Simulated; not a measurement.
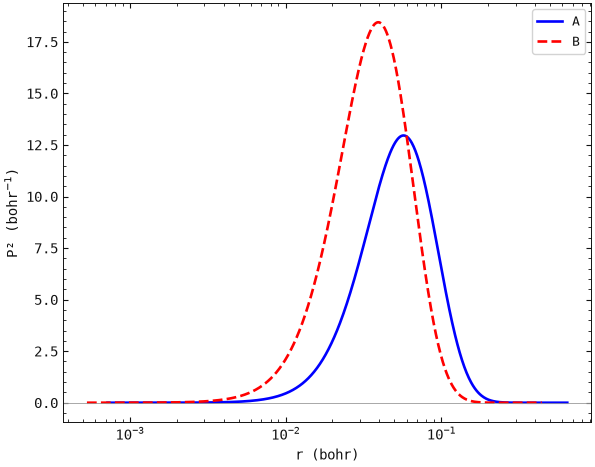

Two nuclei with the same 17 electrons, [Ne] 3s2 3p5 (high spin), were computed: Am⁷⁸⁺; Yb⁵³⁺. Theory: scalar-relativistic Kohn-Sham, r2SCAN, spin-polarised, spherical densities, finite nucleus (computed with the in-house radial solver).

The plot shows P² of the 2p up orbital in both runs (large components where relativistic).

Which curve belongs to which run?

Answer. A is Yb⁵³⁺ (⟨r⟩ = 0.0732 bohr, eigenvalue −12.88 keV); B is Am⁷⁸⁺ (⟨r⟩ = 0.0507 bohr, eigenvalue −26.47 keV). The larger nuclear charge pulls the orbital in.

Of two timed runs behind this, the shorter took 0.14 s of wall time and the longer 0.15 s, on one thread (processor not recorded).
